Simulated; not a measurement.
**Run report: WS₂, Wannier-function calculation (part 1 of 2)**

The run: Wannier-function calculation of WS₂ (slab, 6 atoms in the cell). Method and program: maximally localised Wannier functions of r2SCAN bands, plane waves, PAW, no spin polarisation.

The geometry comes from this level: r2scan-rvv10. It belongs to a series of runs on one base structure; here: metal d and anion p, disentangled. Figures and captions count atoms from 1; the log counts them from 0 in places.

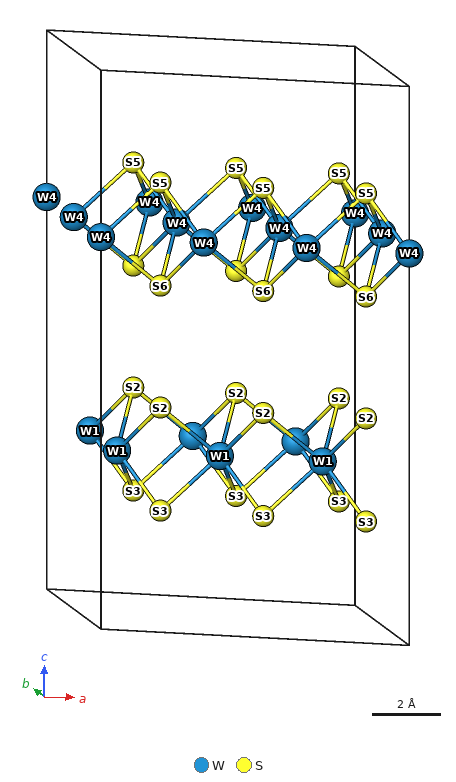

**Figure 1.** The structure as given in the input (ball-and-stick view of the 3 × 2 repeat of the cell, with the vacuum cut short, seen slightly off an axis; atoms are numbered from 1 in the order of the input). Near neighbours in the crystal (not all of them lie inside the picture): W has 6 S at 2.41 Å; S has 3 W at 2.41 Å.

### The input
```yaml
crystal:
  lattice:
    - [3.1688524248, 0.0, 0.0]
    - [-1.5844262124, 2.7443067007, 0.0]
    - [0.0, 0.0, 43.9001414432]
  atoms:
    - { symbol: W, position: [0.3333333333, 0.6666666667, 0.2411937112] }
    - { symbol: S, position: [0.6666666667, 0.3333333333, 0.2767942826] }
    - { symbol: S, position: [0.6666666667, 0.3333333333, 0.2055945526] }
    - { symbol: W, position: [0.0, 0.0, 0.3966174456] }
    - { symbol: S, position: [0.6666666667, 0.3333333333, 0.4322166042] }
    - { symbol: S, position: [0.6666666667, 0.3333333333, 0.3610168742] }
  periodic: [true, true, false]
kpoints:
  mp_grid: { grid: [9, 9, 1] }
  band_path:
    path:
      - [0, 0, 0]
      - [0.5, 0, 0]
      - [0.3333333333333, 0.3333333333333, 0]
      - [0, 0, 0]
    npoints: 10
hamiltonian:
  xc: r2scan
scf:
  occupations: { method: fixed }
  n_extra_bands: 22
output:
  forces: false
  stress: false
  eigenvalues: true
  wannier:
    kmesh: [6, 6, 1]
    projections: [{ species: W, l: d, shell: 5 }, { species: S, l: p, shell: 3 }]
    minimise: true
    write_hr: true
    conv_tol: 1.0e-08
    max_iter: 3000
    disentanglement: { window: [-15.69, 5.05], frozen_window: [-11.69, -2.95] }
  write_density: true
  write_potential: true
  elf: true
  volumetric_format: npy
```

### File wannier.win
```
! dft wannier90 interface
! projections by site (counted from 0) and shell: 0 5D, 3 5D, 1 3P, 2 3P, 4 3P, 5 3P
! states of the run's bands (counted from 1): 1-50
num_bands = 50
num_wann  = 22
num_iter  = 2000
conv_tol = 1e-8
conv_window = 5
dis_win_min = -15.69
dis_win_max = 5.05
dis_froz_min = -11.69
dis_froz_max = -2.95
dis_num_iter = 10000
guiding_centres = true
write_hr = true

begin unit_cell_cart
Ang
       3.1688524247880387                      0.0                      0.0
      -1.5844262123940194       2.7443067007103585                      0.0
                      0.0                      0.0            43.9001414432
end unit_cell_cart

begin atoms_frac
W         0.3333333333333333       0.6666666666666666             0.2411937112
S         0.6666666666666666       0.3333333333333333             0.2767942826
S         0.6666666666666666       0.3333333333333333             0.2055945526
W     -4.111937129797071e-18   1.8503717076008884e-17             0.3966174456
S         0.6666666666666666       0.3333333333333333             0.4322166042
S         0.6666666666666666       0.3333333333333333             0.3610168742
end atoms_frac

mp_grid = 6 6 1
```

Launch command:
```bash
dft run input.yaml --threads 4 --pin off --max-ram 5529MiB --backend cpu --events-out ev --progress --plain --runs-dir out
```

### What the program printed
```
scf.n_extra_bands = 22 over 26 filled bands (N_el = 52.0): the run solves 48 bands
Engine: dft, x86_64-unknown-linux-gnu
Pseudopotentials: kind: paw
Pseudopotential: W, paw, valence charge 14, recommended cutoff 500 eV (meta_gga), W.paw
Pseudopotential: S, paw, valence charge 6, recommended cutoff 500 eV (meta_gga), S.paw
Functional definition: r2SCAN
  parameter k0 = 0.174
  parameter k1 = 0.065
  parameter a1 = 4.9479
  exchange = r2scan_x(k0 = k0, k1 = k1, a1 = a1)
  correlation = r2scan_c
Crystal: 6 atoms, lattice volume = 381.769 Å³
Basis set: ecut = 500 eV, 9659 PW (Γ), exchange–correlation on 96×96×1296 points (64 copies of the dense FFT grid, shifted against one another)
Bands: 48, of which v1, the nominal top of the filled ones, is band 26 counted from 1 (25 counted from 0)
Symmetry: 12 space group operations
Space group: P-3m1 (ITA 164), of the structure as read, at distance tolerance 7.3e-5 Å
k-points: 12 of 81
Non-local potential: W, projectors of the file, l = 0: 3, l = 1: 2, l = 2: 2, l = 3: 1
Non-local potential: S, projectors of the file, l = 0: 2, l = 1: 2, l = 2: 2
PAW form: soft (Blöchl's): semilocal exchange-correlation on the pseudo side does not see the compensation charge
PAW frozen core: W, regenerated for the run's functional (the file was generated under x = pbe(κ = 0.804, μ = 0.2195149727645171), c = pbe(β = 0.06672455060314922))
PAW frozen core: S, regenerated for the run's functional (the file was generated under x = pbe(κ = 0.804, μ = 0.2195149727645171), c = pbe(β = 0.06672455060314922))
PAW one-centre angular grid: W, 590 points (default); XC on 160 Gauss nodes
PAW one-centre angular grid: S, 302 points (default); XC on 160 Gauss nodes
Initial density: superposition of atomic densities (neutral atoms: chi_scale 0, normalization atom), corrected by the library's trained network
Initial wavefunctions: pseudopotential atomic-orbital guess
Functional: x = r2scan, c = r2scan; τ floored in thin density (d = 2e-4 eV/Å³)
SCF iter   1: F=—  HF=-24423.082413 eV  |F-HF|=—  |Δ(HF+E_count)|=         —  Δρ=4.46e-3  dr2=8.39e-2  dr2_τ=1.75e-1  ethr=1.77e-3  ⟨swp⟩=7.5  Hψ=2951  notcnv=0  defer=229
preconditioner: auto → Resta (q_TF=auto, 1.957 Å⁻¹)  ε∞=1.8  [insulator: Δε(μ)=1.709 eV  Ē_g=13.115 eV  n_scr=26 (ndim 8)  ℏωp=11.4 eV  f_vac=0.689  ε∞_Penn≈1.8  vacuum switching on, ρ_ref=1.2e-2 e/Å³]
SCF iter   2: F=—  HF=-24423.235259 eV  |F-HF|=—  |Δ(HF+E_count)|=   1.53e-1  Δρ=3.47e-3  dr2=1.15e-1  dr2_τ=8.61e-3  ethr=1.61e-4  ⟨swp⟩=4.5  Hψ=1265  notcnv=0  defer=240
SCF iter   3: F=—  HF=-24423.222306 eV  |F-HF|=—  |Δ(HF+E_count)|=   1.30e-2  Δρ=1.78e-3  dr2=8.37e-3  dr2_τ=4.58e-4  ethr=1.61e-4  ⟨swp⟩=3.2  Hψ=651  notcnv=0  defer=238
SCF iter   4: F=—  HF=-24423.230541 eV  |F-HF|=—  |Δ(HF+E_count)|=   8.23e-3  Δρ=1.13e-3  dr2=2.91e-2  dr2_τ=6.11e-4  ethr=1.61e-5  ⟨swp⟩=4.8  Hψ=992  notcnv=0  defer=240
SCF iter   5: F=—  HF=-24423.228971 eV  |F-HF|=—  |Δ(HF+E_count)|=   1.57e-3  Δρ=2.62e-4  dr2=9.95e-4  dr2_τ=6.22e-5  ethr=1.61e-5  ⟨swp⟩=4.7  Hψ=837  notcnv=0  defer=240
SCF iter   6: F=—  HF=-24423.228858 eV  |F-HF|=—  |Δ(HF+E_count)|=   1.13e-4  Δρ=8.91e-5  dr2=5.72e-5  dr2_τ=1.59e-6  ethr=1.91e-6  ⟨swp⟩=3.8  Hψ=840  notcnv=0  defer=240
SCF iter   7: F=—  HF=-24423.229064 eV  |F-HF|=—  |Δ(HF+E_count)|=   2.06e-4  Δρ=1.42e-5  dr2=7.52e-7  dr2_τ=1.93e-7  ethr=1.10e-7  ⟨swp⟩=3.4  Hψ=1013  notcnv=0  defer=240
SCF iter   8: F=-24423.229065 eV  HF=-24423.229065 eV  |F-HF|=5.65e-8  |Δ(HF+E_count)|=   1.14e-6  Δρ=3.30e-6  dr2=4.39e-8  dr2_τ=1.21e-8  ethr=1.92e-10  ⟨swp⟩=34.2  Hψ=7706  notcnv=0
SCF 1 converged in 8 iterations: F = -24423.229065 eV  dr2 = 4.39e-8
  greatest PAW one-centre occupation: 0.999 electrons in one spin orbital (limit 2), on the W atom at site 3 (counted from 0), in its partial waves of l = 0
```

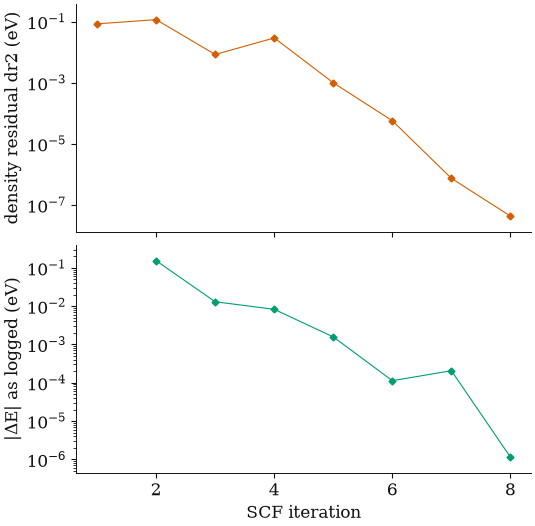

**Figure 2.** Convergence of the self-consistent field: density residual dr2 and size of the energy change against the SCF iteration. The residual comes down, with one marked jump up, by a factor of about 3, at step 4.

```
NSCF: frozen V_eff on 31 k-points
NSCF: frozen V_eff on 10 k-points
the Wannier pass solved 10 of the 36 points of its mesh, and has the states at the others by symmetry: states obtained by the crystal's operations at points that were solved too leave a residual of 7.15e-13 eV (read by the count's bands and the next), within 6.67e-6 eV
NSCF: frozen V_eff on 10 k-points
the Wannier pass solved 10 of the 36 points of its mesh, and has the states at the others by symmetry: states obtained by the crystal's operations at points that were solved too leave a residual of 7.39e-13 eV (read by the count's bands and the next), within 6.67e-6 eV
WARN: The output density's exchange-correlation potential varies sharply where the density is thin. Do not read a vacuum level from v_tot or v_xc, or from such a field of the output density. On a cell that repeats whose density bears no net charge and no dipole along the vacuum's axis use v_es (v_loc + v_h of the components); under efield.dipole_correction with no amplitude use v_es + v_field, which holds any external_charges[].barrier, or the levels of the report's work_function block, which leave it out; under a non-zero efield.amplitude the vacuum is tilted and has no level; on a cell that repeats and bears such a dipole with no correction it is tilted too, and efield.dipole_correction with no amplitude gives each side of its ramp a level where efield: is served; in a cell that repeats whose density bears a net charge (total_charge, or a fill off its count) it is curved and has none; of a slab under crystal.periodic whose density bears no net charge use v_es, which has a level on each side, short of where the two are joined; of another it falls or rises all the way out and has none; of a slab beside external_charges read slab_vacuum_level instead, which it has where they leave it neutral. The grid or the basis barely resolves most such structure, and the values can differ between equally converged runs; as a rule a tighter scf.convergence.dr2_threshold does not remove it. Where the density itself ripples (under the LDA too) a higher basis.ecutwfc lessens it. The files hold the spikes' plane waves up to the density's cutoff. Files: v_tot_of_output_density and the like, and their columns of v_z.tsv (output.write_potential); v_xc_of_output_density and the like, and their columns of v_comp_z.tsv (output.write_potential_components). Measured: with its Gaussian average of σ = 0.25 Å subtracted twice, the exchange-correlation potential is over 0.1 eV at 5204 of the grid points where the equally averaged density (valence and model cores) is under 1e-3 e/Å³, and 0.349 eV at the most among them, at an averaged density of 3.0e-9 e/Å³. The input density's (outcome.potential() and, of a run that writes arrays, v_tot and v_xc) is over 0.1 eV, so measured, at 551 points of its own thin density, 0.454 eV at the most. See output.write_potential in the manual, Limitations
SCF converged after 8 iterations
Free energy (F): -24423.229065 eV
Harris-Foulkes:  -24423.229065 eV  (|F-HF|=5.65e-8)
Internal energy: -24423.229065 eV  (E = F + TS)
E sigma→0 (E₀):  -24423.229065 eV
Fermi energy:    -5.690725 eV
--- Per-component energies (eV) ---
  E_band       = -1288.864702
  E_kinetic    = 1333.692873
  E_local      = -195835.119382  (includes V_loc(G=0)·N_el)
  E_nonlocal   = 115.493851
  E_hartree    = 97119.876078
  E_xc         = -866.656225
  E_vxc        = -900.307913  (∫ρ·V_xc dr)
  E_paw        = -19624.422717  (= ΣΔE_a)
  E_vpaw       = -287.202139  (= ΣTr[D̂ρ^β])
  E_aug_tail   = -0.000094  (compensation charges beyond the density's cutoff)
  E_vtau       = 44.861179  (kinetic-family band-sum trace: ∫τ·v_τ [+ j·A + Jᵃ·Aᵃ] dr)
  E_ewald      = 93335.521517
  E_core_change = -1.614965  (= ΣΔE_core)
  E_smearing   = -0.000000  (= −TS)
  E_closure    = -0.000000  (closes the sum)
  Σ components = -24423.229065   (vs F -24423.229065, Δ=0.00e0)
--- Band table (eV; the first three rows and the last of 12) ---
  k-point 0: bands = ["-81.7816", "-81.7816", "-45.4272", "-45.4272", "-45.2558", "-45.2558", "-45.2558", "-45.2558", "-21.4682", "-21.4366", "-19.7383", "-19.6736", "-12.6956", "-12.4717", "-8.9552", "-8.9552", "-8.9517", "-8.9517", "-8.4859", "-7.8728", "-7.6620", "-7.6620", "-7.6549", "-7.6549", "-6.1173", "-5.6907", "-2.8119", "-2.8119", "-2.7894", "-2.7894", "-2.6692", "-2.6692", "-2.6348", "-2.6348", "-0.2250 (-0.2288°)", "-0.1504 (-0.1595°)", "0.1201", "0.1721", "0.8411", "0.8418", "2.1984", "2.2478", "2.4024", "3.4650", "3.5989", "4.0562", "4.1804", "4.2152"]
```

The run behind this (6 atoms in its input) took 33 s of wall time on 4 threads of Intel Xeon Platinum 8488C (Sapphire Rapids), with a peak memory of 1.6 GiB. The host was shared with other jobs. The program was a development build.
